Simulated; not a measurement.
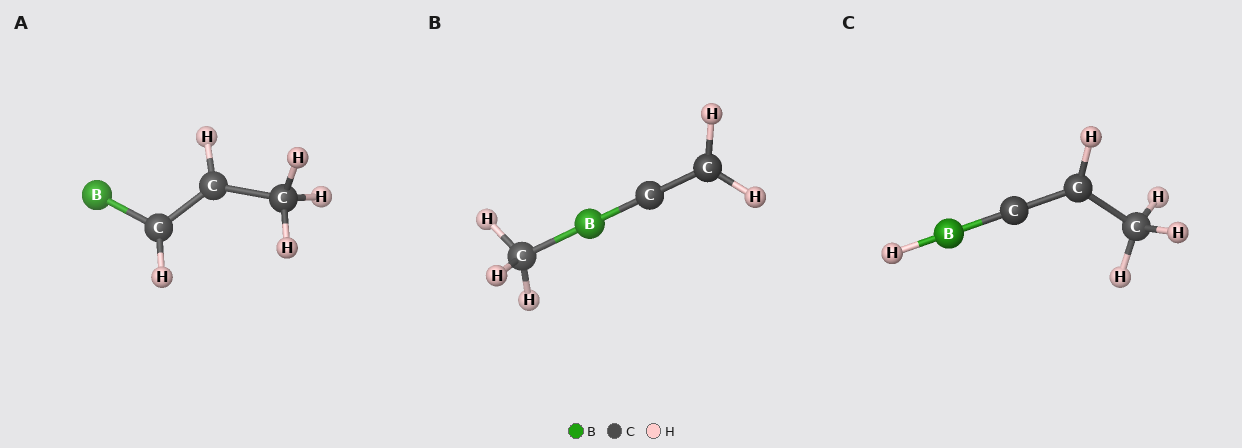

3 stationary structures of one formula. Geometries: PBE0-D4/def2-TZVP. Electronic energies: RHF-CCSD(T) (frozen core)/def2-TZVPP, without zero-point energy. No frequency run is at hand to confirm each as a minimum. Each is one conformer, not always the lowest.

Rank them by energy, lowest first.

Answer. B is lowest; C lies 8.1 kcal/mol above it, A lies 29.4 kcal/mol above it.

Cost: 3 timed runs behind this (CCSD(T)/def2-TZVPP; inputs of 9 atoms) took 15 to 48 s of wall time each, on 2 threads of AMD EPYC 9B45 or Arm Neoverse V2. The hosts were shared with other jobs. The program was a development build.
